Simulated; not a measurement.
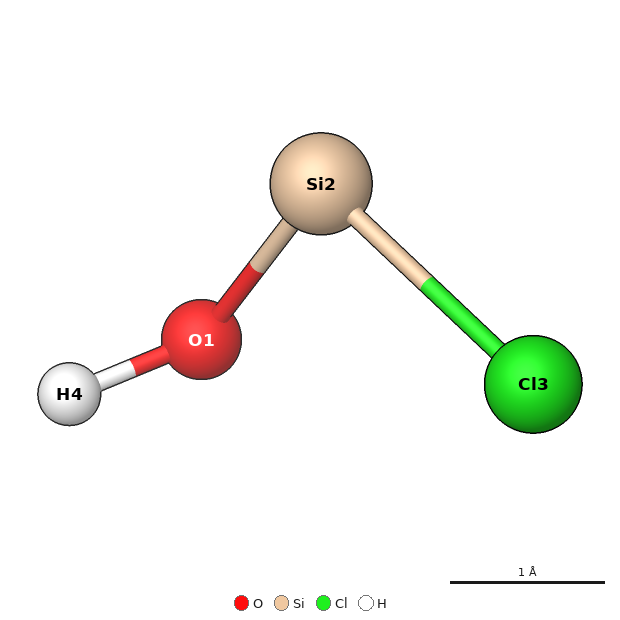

(Drawn from a calculation with the program.)

The view is orthographic, and the bar gives the scale. Geometry: moved along internal coordinates away from the minimum.

Give an XYZ file in the frame of the picture: x to the right, y up, z towards the viewer, origin at the mean of the atomic positions.

```xyz
4
ClHOSi
O   -0.52  -0.09  -0.79
Si   0.26   0.92   0.22
Cl   1.64  -0.38   1.13
H   -1.38  -0.45  -0.56
```

Timing: the run behind this (4 atoms in its input) took 1.3 s on 2 threads (processor not recorded). The program was a development build.
